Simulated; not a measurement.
# ClH4NSi: what the fields show

Input

```
crystal:
  periodic: [false, false, false]
  atoms:
    - { symbol: Si, position_ang: [0.0, 0.0, 0.0] }
    - { symbol: Cl, position_ang: [0.0, 0.0, 2.13] }
    - { symbol: "N", position_ang: [1.7163, 0.0, -0.6061] }
    - { symbol: H, position_ang: [2.2145, -0.918, -0.7868] }
    - { symbol: H, position_ang: [2.2175, 0.918, -0.7783] }
    - { symbol: H, position_ang: [-0.6877, 1.1914, -0.4862] }
    - { symbol: H, position_ang: [-0.6877, -1.1914, -0.4862] }
basis:
  gaussian: { orbitals: def2-SVP }
hamiltonian:
  xc: pbe
relax:
  f_tol: 0.02
  max_steps: 40
output:
  orbitals: {}
```

Command:

```sh
dft run input.yaml --threads 1 --pin off --max-ram 2048MiB --backend cpu --events-out ev --progress --plain --runs-dir out
```

The fields are those of the run's last geometry, not of the input's.

Level of theory: RKS PBE/def2-SVP.

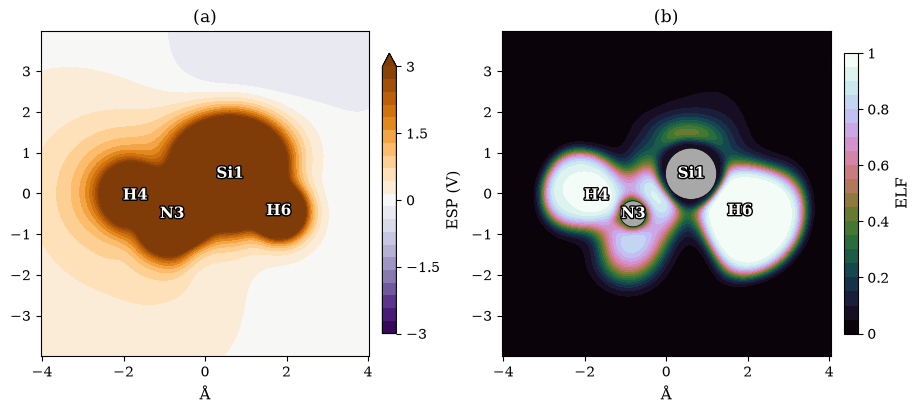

Figure 1. (a) electrostatic potential; (b) electron localisation function on the plane of atoms N3, Si1 and H6. Grey discs cover the atomic cores in the ELF map.

> Describe what can be read from this map.

- The section cuts through Si, N and H sites.
- Si–N (1.73 Å): the ELF peaks at about 0.90 between the atoms, as expected for a polar covalent bond.
- N–H (1.02 Å): the ELF climbs to about 1 towards the hydrogen, as it does in any bond to H (a covalent bond by its length).
- Si–H (1.50 Å): the ELF climbs to about 1 towards the hydrogen.
- In this plane, outside the dense part of the molecule, the potential is most negative (−0.4 V) near Cl2, which lies off the plane.

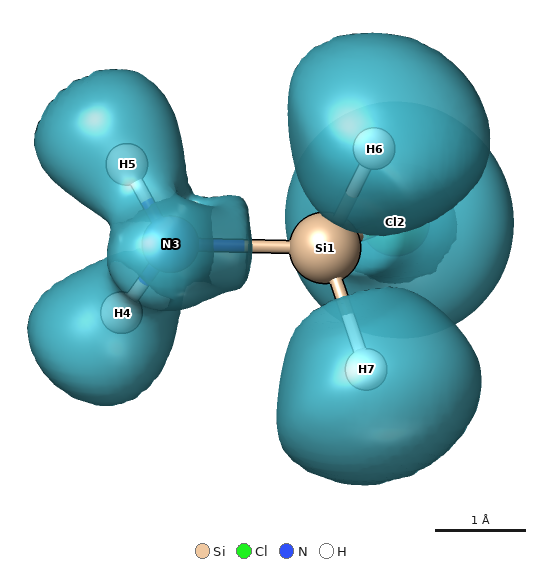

Figure 2. Isosurface of the ELF at 0.75 (cyan), seen across its widest extent. Only the valence region is drawn (cores and ρ < 0.01 e/Å³ removed).

> Where are the electrons localised?

The surface consists of two regions around hydrogen nuclei, one region on Cl in which the atom's valence shell and bonds are merged and one joined region spread over several atoms (H, N), in which their bonds and any lone pairs are merged. Along the contacts the grid gives the following. Si–Cl (2.10 Å): the ELF peaks at about 0.85 between the atoms; a shared but strongly polarised pair.

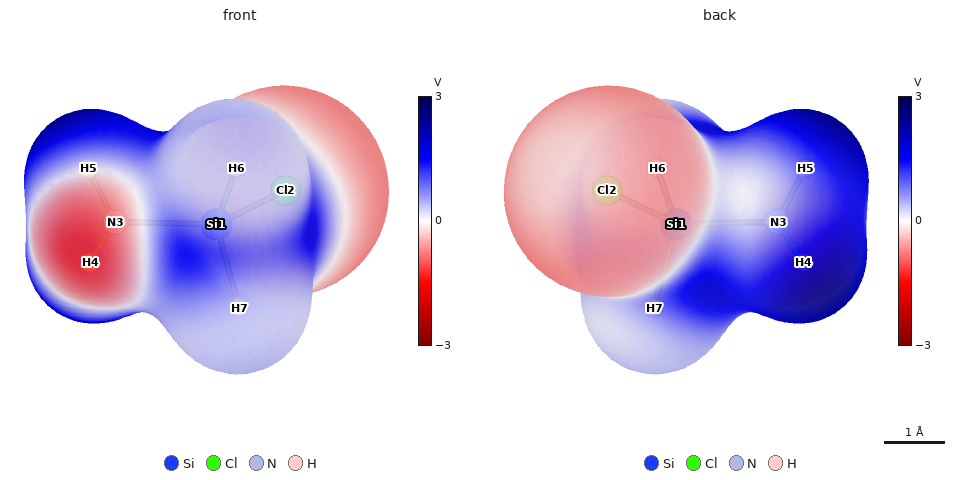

Figure 3. The molecular electrostatic potential painted on the density surface at 0.004 e/bohr³, seen from the front and from behind; the colour scale runs from red (negative) to blue (positive).

> Describe the electrostatic potential map.

The most negative region (about −1.2 V) lies over N3, the most positive (about +2.4 V) over H4 and H5. N3 is a likely acceptor of a hydrogen bond.

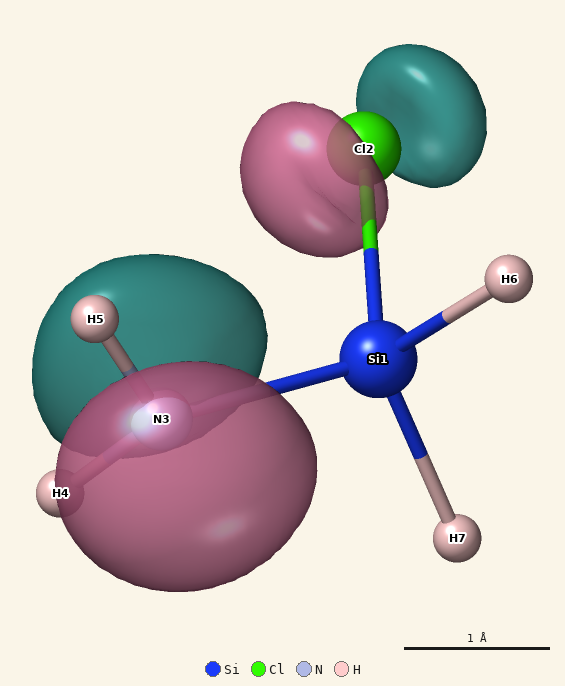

Figure 4. The HOMO at ±0.2 Å⁻³ᐟ² (teal and pink are the two phases), seen at a tilt.

> Describe this orbital and give its energy.

By Hirshfeld shares it lies mainly on N3 (about 65 %) and Cl2 (about 15 %). Its energy is −6.34 eV.

Timing: the PBE/def2-SVP relaxation behind this (7 atoms in its input) took 10 s (wall time) on one thread of Arm Neoverse V1, with a peak memory of 0.13 GiB. The host was shared, so the time is rough. The program was a development build.
